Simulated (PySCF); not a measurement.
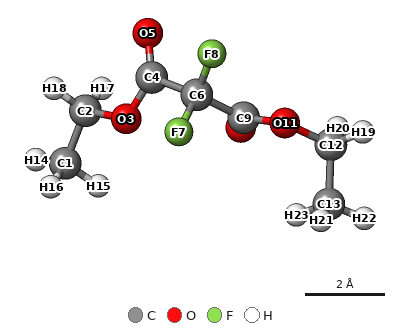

C₇H₁₀F₂O₄, before the relaxation. A ball-and-stick model, seen at a tilt.

The start comes from GFN2-xTB. Its atoms were then displaced at random by about 0.01 Å.

Theory: PBE0-D3(BJ)/def2-SVP geometry optimisation, gas phase (PySCF 2.14.0, density-fitted response routines).

```xyz
23

C     3.5490    1.3348    0.6646
C     3.1920    0.0325   -0.0027
O     1.8747   -0.3718    0.4410
C     1.3708   -1.3745   -0.1836
O     1.8007   -2.0255   -1.0857
C    -0.0962   -1.5948    0.3666
F    -0.1241   -1.4175    1.7155
F    -0.4849   -2.8633    0.1416
C    -1.0726   -0.5864   -0.2858
O    -0.6869    0.3331   -0.9498
O    -2.3188   -0.9215   -0.0316
C    -3.3365   -0.0673   -0.5578
C    -3.5542    1.1757    0.2954
H     4.4983    1.6902    0.3526
H     2.7919    2.1007    0.3785
H     3.5159    1.2640    1.7486
H     3.1768    0.1325   -1.0938
H     3.9077   -0.7361    0.2791
H    -4.2385   -0.7012   -0.5658
H    -3.1003    0.2245   -1.5816
H    -3.7515    0.8752    1.3216
H    -4.3477    1.7344   -0.0837
H    -2.6182    1.7858    0.2657
```

Q: Where does the relaxation end?

A: The atom that moves furthest after the best rigid fit is O10 (0.33 Å). Largest moves by element: O 0.33 Å, H 0.28 Å, C 0.15 Å, F 0.14 Å. Some distances before and after: C13–H22 1.042 → 1.100 Å, C4–C6 1.582 → 1.538 Å, C1–H14 1.061 → 1.100 Å, O3–C4 1.284 → 1.320 Å. Among the angles between lasting bonds that change: O3–C4–O5 130.7° → 126.7°, C12–C13–H23 108.1° → 110.8°, O3–C4–C6 107.7° → 110.4°. Over 9 geometry steps the energy falls by 5.83 kcal/mol. The run took 3.1 min on 2 threads of Intel(R) Xeon(R) Platinum 8488C, on a shared host.

Step by step:

| step | E − E(0), kcal/mol |
| --- | --- |
| 0 | 0.00 |
| 1 | -4.87 |
| 2 | -4.22 |
| 3 | -5.71 |
| 4 | -5.77 |
| 5 | -5.79 |
| 6 | -5.80 |
| 7 | -5.82 |
| 8 | -5.83 |
| 9 | -5.83 |

The structure at the end:

```xyz
23

C     3.4735    1.3650    0.7357
C     3.1277    0.1023   -0.0061
O     1.8425   -0.3377    0.4455
C     1.3324   -1.3813   -0.1819
O     1.8585   -2.0248   -1.0418
C    -0.0922   -1.6651    0.3228
F    -0.1713   -1.5021    1.6561
F    -0.4208   -2.9297    0.0304
C    -1.0814   -0.7066   -0.3630
O    -0.7372    0.1017   -1.1818
O    -2.3074   -0.9141    0.0715
C    -3.3418   -0.0802   -0.4716
C    -3.4210    1.2388    0.2591
H     4.4591    1.7305    0.4128
H     2.7306    2.1508    0.5356
H     3.5083    1.1886    1.8206
H     3.0789    0.2570   -1.0953
H     3.8580   -0.7023    0.1754
H    -4.2609   -0.6687   -0.3513
H    -3.1460    0.0678   -1.5438
H    -3.5668    1.0817    1.3377
H    -4.2702    1.8253   -0.1227
H    -2.5051    1.8269    0.1049
```

After the run, drawn alike:

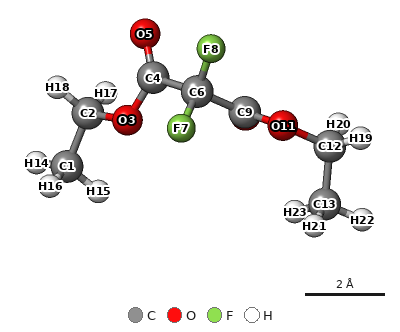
